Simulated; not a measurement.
# Rb2NaPt: from a guess to a relaxed structure, part 2 of 2

Where does this trial cell of Rb2NaPt go when cell and atoms are let free?

DFT PBE, scalar-relativistic, plane waves, PAW.

**4. Final relaxation**

The end of the coarse run is made exact in the group found at a tolerance of 0.06 Å and reduced to its primitive cell.

input.yaml reads:

```yaml
crystal:
  lattice:
    - [-3.3661748217, 3.3661748217, 3.2401423661]
    - [3.3661748217, -3.3661748217, 3.2401423661]
    - [3.3661748217, 3.3661748217, -3.2401423661]
  atoms:
    - { symbol: Rb, position: [0.5, 0.0, 0.5] }
    - { symbol: Rb, position: [0.0, 0.5, 0.5] }
    - { symbol: Na, position: [0.5, 0.5, 0.0] }
    - { symbol: Pt, position: [0.0, 0.0, 0.0] }
basis:
  ecutwfc: 420
kpoints:
  mp_grid: { grid: [10, 10, 10] }
hamiltonian:
  xc: pbe
scf:
  occupations: { method: gaussian, width: 0.1 }
output:
  forces: true
  stress: true
  eigenvalues: true
  write_density: true
  write_potential: true
  elf: true
  volumetric_format: npy
relax:
  adjacent_minimum: "off"
  f_tol: 0.01
  max_steps: 80
  cell: { stress_tol: 0.05 }
```

On the command line:

```sh
$ dft run input.yaml --threads 1 --pin off --max-ram 2560MiB --backend cpu --events-out ev --progress --plain --runs-dir out
```

What it wrote:

```text
Warning: RAYON_NUM_THREADS=1 ignored (pool sized by the plan → 1); use --threads N
Engine: dft, x86_64-unknown-linux-gnu
Pseudopotentials: kind: paw
Pseudopotential: Rb, paw, valence charge 9, recommended cutoff 420 eV (normal), Rb.paw
Pseudopotential: Na, paw, valence charge 9, recommended cutoff 420 eV (normal), Na.paw
Pseudopotential: Pt, paw, valence charge 18, recommended cutoff 420 eV (normal), Pt.paw
Functional definition: PBE
  parameter kappa = 0.804
  parameter beta = 0.06672455060314922
  exchange = pbe_x(kappa = kappa, mu = beta*pi^2/3)
  correlation = pbe_c(beta = beta)
Crystal: 4 atoms, lattice volume = 146.858 Å³
Basis set: ecut = 420 eV, 2891 PW (Γ), exchange–correlation on 80×80×80 points (8 copies of the dense FFT grid, shifted against one another)
Bands: 27, of which v1, the nominal top of the filled ones, is band 23 counted from 1 (22 counted from 0)
Symmetry: 16 space group operations
Space group: I4/mmm (ITA 139), of the structure as read, at distance tolerance 5.3e-5 Å
k-points: 102 of 1000
Non-local potential: Rb, projectors of the file, l = 0: 3, l = 1: 2, l = 2: 2
Non-local potential: Na, projectors of the file, l = 0: 3, l = 1: 2, l = 2: 1
Non-local potential: Pt, projectors of the file, l = 0: 3, l = 1: 2, l = 2: 2, l = 3: 1
PAW form: soft (Blöchl's): semilocal exchange-correlation on the pseudo side does not see the compensation charge
PAW one-centre angular grid: Rb, 110 points (default); XC on 64 Gauss nodes
PAW one-centre angular grid: Na, 110 points (default); XC on 64 Gauss nodes
PAW one-centre angular grid: Pt, 590 points (default); XC on 64 Gauss nodes
Initial density: superposition of atomic densities (neutral atoms: chi_scale 0, normalization atom), corrected by the library's trained network
Initial wavefunctions: pseudopotential atomic-orbital guess
Functional: x = pbe(κ = 0.804, μ = 0.2195149727645171), c = pbe(β = 0.06672455060314922)
SCF iter   1: F=—  HF=-20542.848055 eV  |F-HF|=—  |Δ(HF+E_count)|=         —  Δρ=2.75e-3  dr2=2.55e-2  ethr=1.77e-3  ⟨swp⟩=6.6  Hψ=12322  notcnv=0
preconditioner: auto → Kerker (q_TF=auto, 2.240 Å⁻¹)  [metal: Δε(μ)=0.005 eV  Ē_g=8.774 eV  σ=0.100 eV  W_gap=0.03  n_scr=18 (ndim 8)  ℏωp=15.3 eV  f_vac=0.000  D(μ)=1.88/eV (n_scr^D=12)]
SCF iter   2: F=—  HF=-20542.846416 eV  |F-HF|=—  |Δ(HF+E_count)|=   1.64e-3  Δρ=1.31e-3  dr2=4.31e-3  ethr=5.67e-5  ⟨swp⟩=2.1  Hψ=4108  notcnv=0
SCF iter   3: F=—  HF=-20542.845890 eV  |F-HF|=—  |Δ(HF+E_count)|=   5.25e-4  Δρ=6.54e-4  dr2=1.93e-3  ethr=9.57e-6  ⟨swp⟩=1.4  Hψ=2770  notcnv=0
SCF iter   4: F=—  HF=-20542.845336 eV  |F-HF|=—  |Δ(HF+E_count)|=   5.54e-4  Δρ=2.46e-4  dr2=1.87e-4  ethr=4.28e-6  ⟨swp⟩=2.0  Hψ=3295  notcnv=0  defer=1
SCF iter   5: F=—  HF=-20542.845295 eV  |F-HF|=—  |Δ(HF+E_count)|=   4.09e-5  Δρ=9.13e-5  dr2=2.46e-5  ethr=4.16e-7  ⟨swp⟩=2.0  Hψ=3392  notcnv=0
SCF iter   6: F=—  HF=-20542.845279 eV  |F-HF|=—  |Δ(HF+E_count)|=   1.63e-5  Δρ=3.33e-5  dr2=2.82e-6  ethr=5.47e-8  ⟨swp⟩=2.0  Hψ=4903  notcnv=0
SCF iter   7: F=—  HF=-20542.845279 eV  |F-HF|=—  |Δ(HF+E_count)|=   5.23e-7  Δρ=1.37e-5  dr2=7.45e-7  ethr=6.27e-9  ⟨swp⟩=2.0  Hψ=4695  notcnv=0
SCF iter   8: F=-20542.845279 eV  HF=-20542.845279 eV  |F-HF|=2.31e-9  |Δ(HF+E_count)|=   8.73e-8  Δρ=4.80e-6  dr2=5.98e-8  ethr=2.22e-10  ⟨swp⟩=8.9  Hψ=20443  notcnv=0
SCF 1 converged in 8 iterations: F = -20542.845279 eV  dr2 = 5.98e-8
relax step   1: F+E_penalty+E_count = -20542.84527850 eV  Δ(F+E_penalty+E_count) = +0.000e0 eV  max|allowed force component| = 3.865e-29 eV/Å  Δτ_max = 0.0000 Å  P = +0.311 GPa  Ω = 146.858 Å³  (8 SCF iters, dr2 threshold 1.00e-7 eV, accepted)
Crystal: 4 atoms, lattice volume = 148.403 Å³
Basis set: ecut = 420 eV, 2923 PW (Γ), exchange–correlation on 80×80×80 points (8 copies of the dense FFT grid, shifted against one another)
Initial density: handed on by an earlier stage of this run
Initial wavefunctions: those handed on with the density
iter 1 solved again at ethr=6.51e-6 eV; its pass at ethr=3.10e-3 eV (dr2=2.93e-3 eV) is discarded
SCF iter   1: F=—  HF=-20542.848220 eV  |F-HF|=—  |Δ(HF+E_count)|=         —  Δρ=1.08e-3  dr2=3.97e-3  ethr=6.51e-6  ⟨swp⟩=2.4  Hψ=13526  notcnv=0
preconditioner: auto → Kerker (q_TF=auto, 2.236 Å⁻¹)  [metal: Δε(μ)=0.004 eV  Ē_g=8.804 eV  σ=0.100 eV  W_gap=0.03  n_scr=18 (ndim 8)  ℏωp=15.2 eV  f_vac=0.000  D(μ)=1.89/eV (n_scr^D=12)]
SCF iter   2: F=—  HF=-20542.847624 eV  |F-HF|=—  |Δ(HF+E_count)|=   5.96e-4  Δρ=3.80e-4  dr2=1.52e-4  ethr=6.51e-6  ⟨swp⟩=2.0  Hψ=3392  notcnv=0
SCF iter   3: F=—  HF=-20542.847604 eV  |F-HF|=—  |Δ(HF+E_count)|=   2.02e-5  Δρ=1.49e-4  dr2=3.96e-5  ethr=3.38e-7  ⟨swp⟩=2.0  Hψ=4799  notcnv=0
SCF iter   4: F=—  HF=-20542.847596 eV  |F-HF|=—  |Δ(HF+E_count)|=   8.73e-6  Δρ=3.01e-5  dr2=2.28e-6  ethr=8.79e-8  ⟨swp⟩=2.0  Hψ=4729  notcnv=0
SCF iter   5: F=-20542.847595 eV  HF=-20542.847595 eV  |F-HF|=1.99e-7  |Δ(HF+E_count)|=   6.70e-7  Δρ=1.23e-5  dr2=2.83e-7  ethr=6.49e-10  ⟨swp⟩=11.7  Hψ=22773  notcnv=0
SCF 2 converged in 5 iterations: F = -20542.847595 eV  dr2 = 2.83e-7
  Residual-converged pass: ⟨swp⟩=1.0  Hψ=3162  notcnv=0  max |occ|·‖R‖ = 7.1e-9 eV (tolerance 1.0e-8 eV)  dr2=2.83e-7  dr2_onsite=4.98e-8  max |Δocc| = 3.0e-10
relax step   2: F+E_penalty+E_count = -20542.84759465 eV  Δ(F+E_penalty+E_count) = -2.316e-3 eV  max|allowed force component| = 1.108e-29 eV/Å  Δτ_max = 0.0000 Å  P = +0.174 GPa  Ω = 148.403 Å³  energy of the carried Pulay correction = -6.471e-5 eV  (5 SCF iters, dr2 threshold 2.92e-7 eV, accepted)
Crystal: 4 atoms, lattice volume = 150.396 Å³
Basis set: ecut = 420 eV, 2959 PW (Γ), exchange–correlation on 80×80×80 points (8 copies of the dense FFT grid, shifted against one another)
iter 1 solved again at ethr=1.40e-5 eV; its pass at ethr=3.10e-3 eV (dr2=6.30e-3 eV) is discarded
SCF iter   1: F=—  HF=-20542.849696 eV  |F-HF|=—  |Δ(HF+E_count)|=         —  Δρ=1.37e-3  dr2=6.65e-3  ethr=1.40e-5  ⟨swp⟩=1.2  Hψ=13565  notcnv=0
preconditioner: auto → Kerker (q_TF=auto, 2.231 Å⁻¹)  [metal: Δε(μ)=0.004 eV  Ē_g=8.786 eV  σ=0.100 eV  W_gap=0.02  n_scr=18 (ndim 8)  ℏωp=15.1 eV  f_vac=0.000  D(μ)=1.89/eV (n_scr^D=12)]
SCF iter   2: F=—  HF=-20542.848692 eV  |F-HF|=—  |Δ(HF+E_count)|=   1.00e-3  Δρ=4.67e-4  dr2=2.39e-4  ethr=1.40e-5  ⟨swp⟩=2.0  Hψ=3321  notcnv=0
SCF iter   3: F=—  HF=-20542.848661 eV  |F-HF|=—  |Δ(HF+E_count)|=   3.07e-5  Δρ=1.94e-4  dr2=6.68e-5  ethr=5.30e-7  ⟨swp⟩=2.0  Hψ=3313  notcnv=0
SCF iter   4: F=—  HF=-20542.848644 eV  |F-HF|=—  |Δ(HF+E_count)|=   1.76e-5  Δρ=2.96e-5  dr2=3.51e-6  ethr=1.48e-7  ⟨swp⟩=2.1  Hψ=4793  notcnv=0
SCF iter   5: F=—  HF=-20542.848643 eV  |F-HF|=—  |Δ(HF+E_count)|=   9.23e-7  Δρ=1.03e-5  dr2=2.57e-7  ethr=7.81e-9  ⟨swp⟩=2.1  Hψ=4168  notcnv=0
SCF iter   6: F=-20542.848643 eV  HF=-20542.848643 eV  |F-HF|=6.24e-9  |Δ(HF+E_count)|=   1.93e-8  Δρ=4.21e-6  dr2=3.48e-8  ethr=1.91e-10  ⟨swp⟩=10.1  Hψ=20846  notcnv=0
SCF 3 converged in 6 iterations: F = -20542.848643 eV  dr2 = 3.48e-8
relax step   3: F+E_penalty+E_count = -20542.84864294 eV  Δ(F+E_penalty+E_count) = -1.048e-3 eV  max|allowed force component| = 3.672e-28 eV/Å  Δτ_max = 0.0000 Å  P = +0.009 GPa  Ω = 150.396 Å³  energy of the carried Pulay correction = -1.474e-4 eV  (6 SCF iters, dr2 threshold 8.59e-8 eV, accepted)
Initial wavefunctions: pseudopotential atomic-orbital guess (no wavefunctions were taken with the density)
iter 1 solved again at ethr=7.33e-7 eV; its pass at ethr=3.10e-3 eV (dr2=3.30e-4 eV) is discarded
SCF iter   1: F=—  HF=-20542.847713 eV  |F-HF|=—  |Δ(HF+E_count)|=         —  Δρ=1.63e-4  dr2=1.09e-6  ethr=7.33e-7  ⟨swp⟩=3.0  Hψ=19822  notcnv=0
preconditioner: auto → Kerker (q_TF=auto, 2.231 Å⁻¹)  [metal: Δε(μ)=0.003 eV  Ē_g=8.772 eV  σ=0.100 eV  W_gap=0.01  n_scr=18 (ndim 8)  ℏωp=15.1 eV  f_vac=0.000  D(μ)=1.88/eV (n_scr^D=12)]
SCF iter   2: F=—  HF=-20542.848508 eV  |F-HF|=—  |Δ(HF+E_count)|=   7.95e-4  Δρ=8.24e-5  dr2=3.37e-7  ethr=2.42e-9  ⟨swp⟩=2.4  Hψ=4818  notcnv=0
SCF iter   3: F=—  HF=-20542.848760 eV  |F-HF|=—  |Δ(HF+E_count)|=   2.52e-4  Δρ=2.13e-5  dr2=7.29e-8  ethr=7.49e-10  ⟨swp⟩=2.0  Hψ=4418  notcnv=0
SCF iter   4: F=—  HF=-20542.848777 eV  |F-HF|=—  |Δ(HF+E_count)|=   1.67e-5  Δρ=2.40e-6  dr2=8.39e-9  ethr=1.62e-10  ⟨swp⟩=2.0  Hψ=4348  notcnv=0
SCF iter   5: F=—  HF=-20542.848777 eV  |F-HF|=—  |Δ(HF+E_count)|=   1.31e-7  Δρ=9.74e-7  dr2=3.55e-9  ethr=1.86e-11  ⟨swp⟩=2.4  Hψ=3819  notcnv=0
SCF iter   6: F=—  HF=-20542.848777 eV  |F-HF|=—  |Δ(HF+E_count)|=  5.46e-10  Δρ=3.77e-7  dr2=4.78e-10  ethr=7.88e-12  ⟨swp⟩=2.2  Hψ=3749  notcnv=0
SCF iter   7: F=—  HF=-20542.848777 eV  |F-HF|=—  |Δ(HF+E_count)|=  6.55e-11  Δρ=1.21e-7  dr2=5.41e-11  ethr=1.06e-12  ⟨swp⟩=2.0  Hψ=4945  notcnv=0
SCF iter   8: F=-20542.848777 eV  HF=-20542.848777 eV  |F-HF|=1.09e-11  |Δ(HF+E_count)|=  3.64e-12  Δρ=3.33e-8  dr2=6.38e-12  ethr=1.00e-12  ⟨swp⟩=6.0  Hψ=12428  notcnv=0
SCF 4 converged in 8 iterations: F = -20542.848777 eV  dr2 = 6.38e-12
relax step   4: F+E_penalty+E_count = -20542.84877687 eV  Δ(F+E_penalty+E_count) = -1.339e-4 eV  max|allowed force component| = 3.747e-28 eV/Å  Δτ_max = 0.0000 Å  P = +0.007 GPa  Ω = 150.396 Å³  stress off target by 1.39e-2 GPa  SCF on the basis re-selected at this cell (its energy is not comparable with the rows above)  (8 SCF iters)
basis re-selected at this cell: Δ(F+E_penalty+E_count) = -1.339e-4 eV, ΔP = -0.001 GPa vs the last step (what re-selecting the basis moved, of the pressure what is left beyond the Pulay correction that the steps carried, after the strain that the cell walked since its last selection, with what the two solves' SCF thresholds leave and, on support functions, any second-order correction that the steps lacked; it is no measure of the basis error at this ecutwfc). This SCF's stress stands 1.39e-2 GPa from its target on what of the cell is left free (relax.cell.stress_tol is 5.00e-2 GPa) and its largest allowed force component is 3.75e-28 eV/Å (relax.f_tol is 1.00e-2 eV/Å): within both
SCF converged after 8 iterations
Free energy (F): -20542.848777 eV
Harris-Foulkes:  -20542.848777 eV  (|F-HF|=1.09e-11)
Internal energy: -20542.839355 eV  (E = F + TS)
E sigma→0 (E₀):  -20542.844066 eV
Entropy (-TS):   -0.009422 eV (-2.356 meV/atom)
Fermi energy:    5.578243 eV
--- Per-component energies (eV) ---
  E_band       = -783.066959
  E_kinetic    = 1146.482530
  E_local      = -5555.349606  (includes V_loc(G=0)·N_el)
  E_nonlocal   = 664.013901
  E_hartree    = 1995.894506
  E_xc         = -560.672552
  E_vxc        = -624.792435  (∫ρ·V_xc dr)
  E_paw        = -14954.593070  (= ΣΔE_a)
  E_vpaw       = -405.210570  (= ΣTr[D̂ρ^β])
  E_aug_tail   = 0.000160  (compensation charges beyond the density's cutoff)
  E_ewald      = -3278.615223
  E_smearing   = -0.009422  (= −TS)
  E_closure    = -0.000000  (closes the sum)
  Σ components = -20542.848777   (vs F -20542.848777, Δ=0.00e0)
--- Forces (eV/Å), atoms counted from 1 ---
  atom   1  Rb    -0.00000000     0.00000000    -0.00000000
  atom   2  Rb     0.00000000    -0.00000000    -0.00000000
  atom   3  Na    -0.00000000     0.00000000     0.00000000
  atom   4  Pt     0.00000000     0.00000000     0.00000000
  max |Σ_I F_I| component: 4.53e-28 eV/Å
--- Stress (GPa, compression-positive) ---
        0.003881      -0.000000      -0.000000
       -0.000000       0.003881       0.000000
       -0.000000       0.000000       0.013881
  P = ⅓ Tr σ = 0.0072 GPa (0.072 kbar)
--- Band table (eV; the first three rows and the last of 102) ---
  k-point 0: bands = ["-90.7542", "-47.5367", "-45.0536", "-44.9975", "-44.9975", "-22.9724", "-22.7396", "-19.5099", "-19.5099", "-19.3654", "-8.0116", "-7.0553", "-7.0553", "-6.7360", "-6.7360", "-6.2581", "2.2306", "4.2009", "4.2238", "4.2238", "4.3118", "4.3124", "7.3268", "8.0415", "8.0415", "8.3295", "8.3893"]
  k-point 1: bands = ["-90.7542", "-47.5367", "-45.0536", "-44.9976", "-44.9975", "-22.9721", "-22.7398", "-19.5098", "-19.5098", "-19.3654", "-8.0129", "-7.0650", "-7.0538", "-6.7409", "-6.7316", "-6.2578", "2.3156", "4.2215", "4.2384", "4.2456", "4.3211", "4.3377", "7.2661", "7.5616", "8.1011", "8.1377", "8.5137"]
  k-point 2: bands = ["-90.7542", "-47.5367", "-45.0536", "-44.9975", "-44.9975", "-22.9714", "-22.7404", "-19.5096", "-19.5095", "-19.3654", "-8.0161", "-7.0906", "-7.0500", "-6.7528", "-6.7196", "-6.2571", "2.5594", "4.2718", "4.2766", "4.3071", "4.3518", "4.4074", "6.8741", "7.0319", "7.9876", "8.2809", "8.5321"]
  k-point 101: bands = ["-90.7542", "-47.5367", "-45.0536", "-44.9975", "-44.9975", "-22.9664", "-22.7445", "-19.5100", "-19.5100", "-19.3655", "-8.0363", "-7.1257", "-7.1257", "-6.6907", "-6.6907", "-6.2515", "3.5063", "4.1096", "4.2641", "4.4511", "4.4511", "4.4529", "6.7618", "6.7828", "6.9354", "6.9354", "7.8539"]
--- Relaxed structure (3 steps of the walk, 3 accepted, 1 SCFs on fresh bases) ---
  F+E_penalty+E_count = -20542.84877687 eV   max|allowed force component| = 3.747e-28 eV/Å   (the final SCF, on the basis selected at the relaxed cell)
  cell:  # Å, volume = 150.3960 Å³
    - [-3.3954328462706465, 3.3954328462706465, 3.261263620247222]
    - [3.3954328462706465, -3.3954328462706465, 3.261263620247222]
    - [3.3954328462706465, 3.3954328462706465, -3.261263620247222]
  atoms:
    - { symbol: Rb, position: [0.5, 3.756616080786661e-36, 0.5] }
    - { symbol: Rb, position: [-1.3079485697644945e-35, 0.5, 0.5] }
    - { symbol: Na, position: [0.5000000000000001, 0.5000000000000001, -5.1886251133305275e-36] }
    - { symbol: Pt, position: [-7.41544716744277e-36, -3.95130624256114e-36, 3.46414092488163e-36] }
```

Run time: 63 s. Hardware: 1 thread of AMD EPYC 7B13 (Zen 3), shared host; peak memory 0.65 GiB.

Step by step:

| step | E - E(step 1) (eV/cell) | largest force component (eV/Å) | pressure (GPa) | volume (Å³) |
| --- | --- | --- | --- | --- |
| 1 | 0.0000 | 0.0000 | 0.31 | 146.86 |
| 2 | -0.0023 | 0.0000 | 0.17 | 148.40 |
| 3 | -0.0034 | 0.0000 | 0.01 | 150.40 |
| 4 | -0.0035 | 0.0000 | 0.01 | 150.40 |

Step 1 is the start. Step 4 repeats the geometry before it on a plane-wave basis chosen anew for that cell, so its energy need not be comparable with the rows above.

Lengths and angles in the start's conventional setting:

|  | before | after | change |
| --- | --- | --- | --- |
| a (Å) | 6.732 | 6.791 | +0.9 % |
| b (Å) | 6.732 | 6.791 | +0.9 % |
| c (Å) | 6.480 | 6.523 | +0.7 % |
| volume (Å³/atom) | 36.71 | 37.60 | +2.4 % |
| shortest distance (Å) | 3.240 | 3.261 | +0.7 % |
| space group (0.01 Å) | I4/mmm | I4/mmm | same |

The run keeps the 16 symmetry operations of the start, so it could not have lowered the symmetry.

Axes a, b and c in the maps are those of this run's conventional cell (a, b, c = 6.791, 6.791, 6.523 Å).

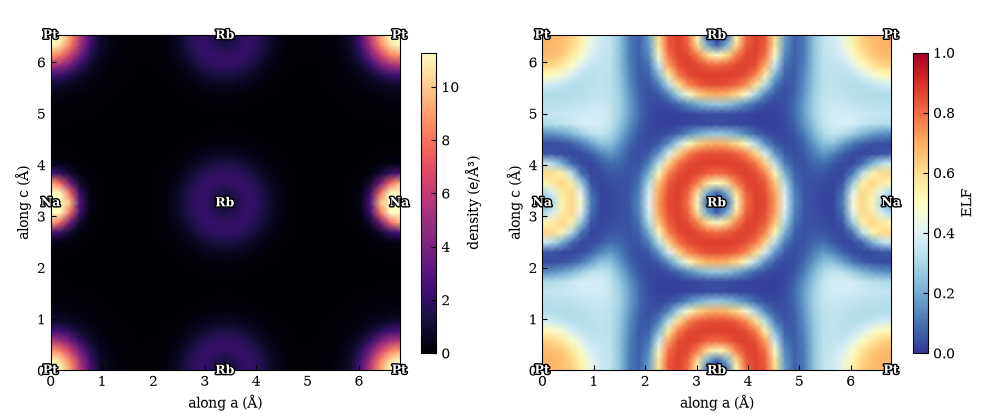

Density (left) and ELF (right) in a lattice plane of the grid's cell (edges 6.79 and 6.52 Å, at 0.000 of the third edge), which holds Rb and Na and Pt. Only atoms in the plane are labelled; the density scale stops at 11.29 e/Å³. Both are smooth fields of the valence electrons: close to the nuclei they are not physical.

**5. A run with other settings**

Changes to input.yaml since step 4:

```diff
@@ -18,10 +18,7 @@
   occupations: { method: gaussian, width: 0.1 }
+  max_iter: 2
 output:
   forces: true
+  eigenvalues: true
   stress: true
-  eigenvalues: true
-  write_density: true
-  write_potential: true
-  elf: true
-  volumetric_format: npy
 relax:
```

On the command line:

```sh
$ dft run input.yaml --threads 1 --pin off --max-ram 2560MiB --backend cpu --events-out ev --progress --plain --runs-dir out
```

What it wrote:

```text
Warning: RAYON_NUM_THREADS=1 ignored (pool sized by the plan → 1); use --threads N
The last accepted step is kept in <dir> (removed where the run ends without a failure and the disk answers)
[... 10 set-up lines as earlier in the session ...]
Crystal: 4 atoms, lattice volume = 146.858 Å³
Basis set: ecut = 420 eV, 2891 PW (Γ), exchange–correlation on 80×80×80 points (8 copies of the dense FFT grid, shifted against one another)
Bands: 27, of which v1, the nominal top of the filled ones, is band 23 counted from 1 (22 counted from 0)
[... 2 set-up lines as earlier in the session ...]
k-points: 102 of 1000
[... 10 set-up lines as earlier in the session ...]
SCF iter   1: F=—  HF=-20542.850194 eV  |F-HF|=—  |Δ(HF+E_count)|=         —  Δρ=2.99e-3  dr2=3.10e-2  ethr=1.77e-3  ⟨swp⟩=5.3  Hψ=29629  notcnv=0
preconditioner: auto → Kerker (q_TF=auto, 2.240 Å⁻¹)  [metal: Δε(μ)=0.005 eV  Ē_g=8.774 eV  σ=0.100 eV  W_gap=0.03  n_scr=18 (ndim 8)  ℏωp=15.3 eV  f_vac=0.000  D(μ)=1.88/eV (n_scr^D=12)]
SCF iter   2: F=—  HF=-20542.846521 eV  |F-HF|=—  |Δ(HF+E_count)|=   3.67e-3  Δρ=1.40e-3  dr2=3.92e-3  ethr=6.88e-5  ⟨swp⟩=4.0  Hψ=15030  notcnv=0
Error: did not converge after 2 iterations: dr2 = 3.92e-3 (threshold 1.00e-7), under the density mixer `msr1`, which `scf.mixing.algorithm: auto` chose by the deck's other keys (type `scf.mixing.algorithm: msr1` to keep it); raise `scf.max_iter`, which need not help a stalled SCF, or adjust the mixing (`scf.mixing`) or, under a smearing, its width (`scf.occupations.width`, in either direction: another width is another result); this SCF holds its density and magnetisation to the symmetry operations that it keeps, and cannot end on a state that breaks one of them: if the state sought breaks one, re-run with `crystal.symmetry.detect: false`, without `crystal.symmetry.time_reversal: true`, on a non-collinear deck whose state breaks time reversal, with `crystal.symmetry.time_reversal: false` beside it (there exact exchange or a DFT+U term alone can polarise the run; a magnetic state wants starting moments), where the deck allows it (that run may end on another state, and need not converge either); this run sums exchange and correlation on more points than the dense box has (`basis.xc_grid`), where a deck that converges on the dense box may not converge: try another level (where the key is left out runs that use forces, runs that use the stress, dielectric runs by a finite field, finite-displacement phonons, runs of phonons.displacement_patterns under a GGA or a meta-GGA, phonons by method: dfpt, dielectric runs by the response, runs on support functions, runs on PAW files under a meta-GGA or a hybrid on one, runs at kind: all_electron or under a hybrid on a GGA, runs under a text's formulas of a gradient, and runs on PAW files that evaluate rPW86 or Becke's exchange or LYP's correlation can take a finer level, which can go by the root key accuracy; a number is taken as typed), or, where it is served, `1`, the dense box, on which forces and the stress change with where the atoms sit on the grid; a lower level also moves a field's Born charges, by the response (dielectric, § Limitations, in the input reference) or by a finite field; under a meta-GGA, try another mixer (`scf.mixing.algorithm: anderson` or `broyden`); mind that the stability of the state on which such a run converges can go unchecked at the default of `scf.lower_state_search`; see `basis.xc_grid`, Limitations — the other mixer that `auto` picks from is left to try (`scf.mixing.algorithm: broyden`); it can need more iterations, either can converge an SCF that the other leaves open, and the two can end on different states; the input reference at `scf.mixing.algorithm` says more, and from which start to try it
```

Run time: 9.2 s. Hardware: 1 thread of AMD EPYC 7B13 (Zen 3), shared host; peak memory 0.6 GiB.

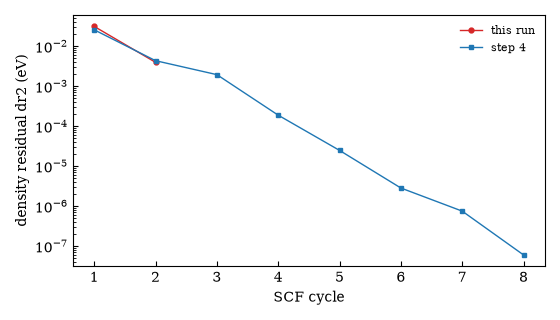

Convergence of the two runs.

**6. What went wrong**

The SCF did not converge in 2 cycles. The density residual dr2 fell from 0.031 to 0.00392 eV (threshold 1.0e-7) and was still falling. Nothing that it prints is a result.

Look at the input: scf.max_iter is 2. The limit on iterations ended the loop before it was done.

Remedy: delete scf.max_iter (the default then holds).

**7. Outcome**

The summary covers parts 1 to 2. Changes of volume or cell count from the first structure of part 1.

| quantity | value |
| --- | --- |
| symmetry at the end (tolerance 0.05 Å) | space group I4/mmm (No. 139) |
| conventional cell | a = 6.791 Å, b = 6.791 Å, c = 6.523 Å, α = 90.00°, β = 90.00°, γ = 90.00° |
| volume | 37.60 Å³/atom |
| energy over the elements | +0.32 eV/atom |
| gap on the mesh | none (metal) |

In words: The space group I4/mmm (No. 139) is kept, and the volume per atom grows by 10.0 % from the first guess. With a positive formation energy it can't be a ground state. No finished test with a distortion of lower symmetry is shown, so the end may be a saddle point. The runs treat Pt without spin-orbit coupling.
